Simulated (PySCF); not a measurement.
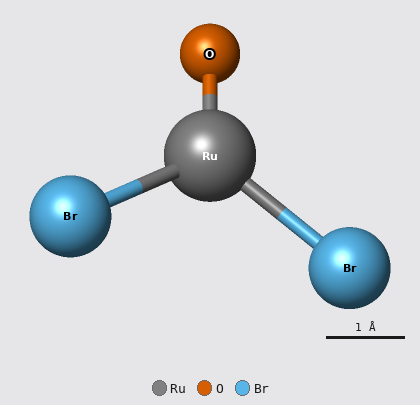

Figure 1. The structure (ball-and-stick view, seen at a tilt). Sticks mark near contacts. Bond lengths as drawn: Br–Ru 2.34 Å and O–Ru 1.59 Å.

**Frequency calculation, with input and output: RuOBr2**

RuOBr2, computed with RKS-based PBE0, Ru def2-SVP with ECP28, O def2-SVP, Br def2-SVP; non-relativistic Hamiltonian with a scalar-relativistic core potential; density fitting (PySCF 2.14.0).

**The input**
```python
from pyscf import gto, scf, dft
mol = gto.M(atom='''
Ru     0.682732     0.000000     0.000000
O      2.272194     0.000000     0.000000
Br    -0.671015     1.909076     0.000000
Br    -0.671015    -1.909076     0.000000''',
    basis={'Ru': 'def2-SVP', 'O': 'def2-SVP', 'Br': 'def2-SVP'},
    ecp={'Ru': 'def2-SVP'},
    charge=0, spin=0)
mf = dft.RKS(mol, xc='PBE0')
mf.grids.atom_grid = (75, 302)
aux = {'Ru': 'def2-universal-JKFIT', 'O': 'def2-universal-JKFIT', 'Br': 'def2-universal-JKFIT'}
mf = mf.density_fit(auxbasis=aux)
mf.conv_tol = 1e-09
mf.diis_space = 10
mf.max_cycle = 60
mf.verbose = 4
mf.kernel()
```

The script is an equivalent of the set-up of the self-consistent field. The run itself was carried out by a driver, which started from the orbitals of the step before it where there was one and computed the further properties.

Command:
```bash
OMP_NUM_THREADS=2 python axn.py task.json out
```

**Log**
```
init E= -5317.09294458255
  HOMO = -0.275716616998842  LUMO = -0.16717450305251  gap/eV = 2.95358
cycle= 1 E= -5317.09294458198  delta_E= 5.68e-10  |g|= 5.09e-05  |ddm|= 7.18e-05
  HOMO = -0.275712735492882  LUMO = -0.167158595981877  gap/eV = 2.95391
cycle= 2 E= -5317.09294457661  delta_E= 5.38e-09  |g|= 0.000153  |ddm|= 0.0002
  HOMO = -0.275714558732641  LUMO = -0.16716911944174  gap/eV = 2.95367
cycle= 3 E= -5317.09294458258  delta_E= -5.97e-09  |g|= 2.04e-05  |ddm|= 0.000144
  HOMO = -0.275715394288519  LUMO = -0.167170108617341  gap/eV = 2.95367
cycle= 4 E= -5317.09294458266  delta_E= -8.46e-11  |g|= 6.59e-07  |ddm|= 1.37e-05
  HOMO = -0.275715426093745  LUMO = -0.167170183177599  gap/eV = 2.95367
Extra cycle  E= -5317.09294458266  delta_E= 2.73e-12  |g|= 8.64e-07  |ddm|= 1.48e-06
converged SCF energy = -5317.09294458266
```

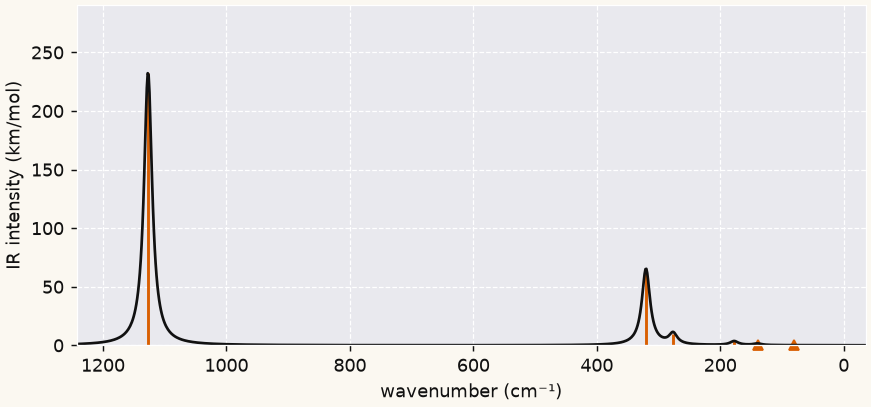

Figure 2. Harmonic infrared spectrum, unscaled: sticks (degenerate modes added up, dark ones marked on the axis) with a Lorentzian envelope of 16 cm⁻¹ full width, scaled to the tallest stick. 6 modes from 80 to 1127 cm⁻¹, none imaginary. The strongest line is at 1127 cm⁻¹ (232 km/mol). All modes, in cm⁻¹ (km/mol): 80 (0.0), 140 (1.3), 177 (3.4), 276 (9.3), 320 (65), 1127 (232).

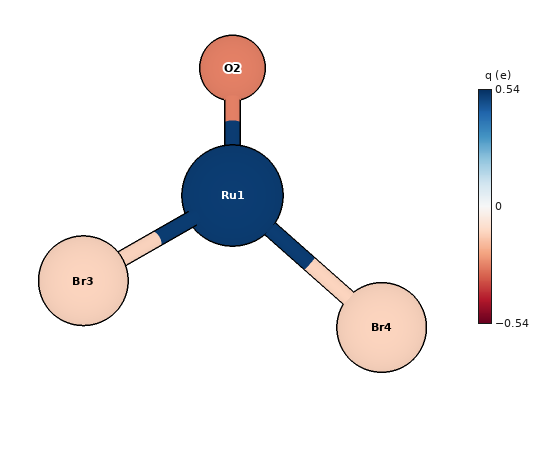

Figure 3. Mulliken charges, as the colour of each atom (ball-and-stick view, seen at a tilt; atoms are numbered from 1 in the order of the input). By element: Ru +0.51, O −0.27 and Br −0.12 e.

**Results in brief**

| quantity | value |
| --- | --- |
| outcome | converged |
| total energy | −5317.092945 hartree |
| HOMO | −7.50 eV |
| LUMO | −4.55 eV |
| zero-point energy | 0.004831 hartree |
| dipole moment | 0.37 D |
| wavenumbers, lowest and highest | 80 and 1127 cm⁻¹ |
| hardware | 2 threads of Arm Neoverse V1, 112 GiB of memory available, shared host |
| wall time | 87 s (CPU time 2.5 min) |
| peak memory | 1.2 GiB |
